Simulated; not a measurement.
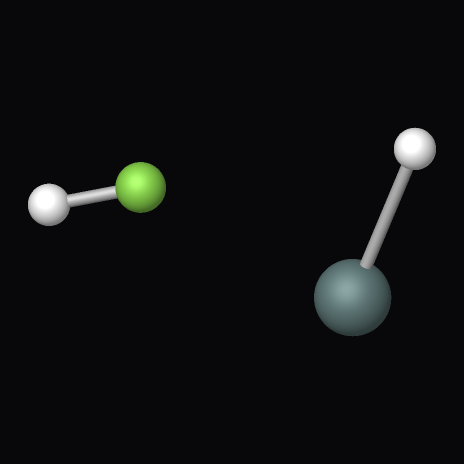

The picture comes from a calculation with the program.

Colours: fluorine green, tin teal, hydrogen white.

State: charge +1, singlet.

### Give the formula.

FH2Sn(+), 4 atoms: 1 fluorine, 2 hydrogen and 1 tin. Judged by distances it falls into 2 fragments: HF, SnH.

### Count the bonded pairs by element.

1 F–H, 1 Sn–H. Sticks follow a distance rule.

### Give the symmetry (Schoenflies symbol).

Cs.

### How many atoms are distinct by symmetry?

4: 1 F, 1 Sn, 1 H, 1 H.

The PBE0-D4/def2-TZVP run behind this (4 atoms in its input) took 7 s on 2 threads of Arm Neoverse V1. The host was shared, and the program was a development build.
